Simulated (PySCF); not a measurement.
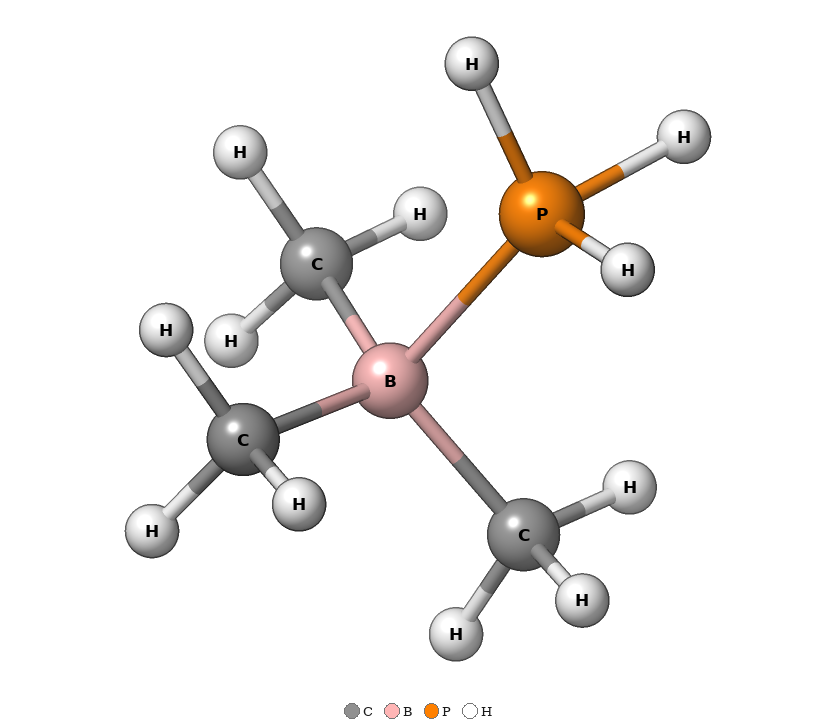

The computed structure is the end point of a GFN2-xTB optimisation. No frequency run is at hand to confirm it as a minimum. Level of theory: PBE0/def2-SVPD, gas phase (PySCF 2.14.0). Excitations: vertical, linear response.

Estimate the HOMO–LUMO gap.

7.93 eV.

What is the dipole moment?

3.48 D.

What is the brightest of the 8 lowest singlets?

7.19 eV.

What is the HOMO energy (Kohn–Sham orbital)?

−7.75 eV.

The geometry is semi-empirical. Around B, P such bond lengths and angles can be off by a tenth of an ångström or more and by several degrees, and values that hang on the shape move with them.

Time and hardware: the TDDFT PBE0/def2-SVPD run behind this (17 atoms in its input) took 79 s on one thread (processor not recorded).
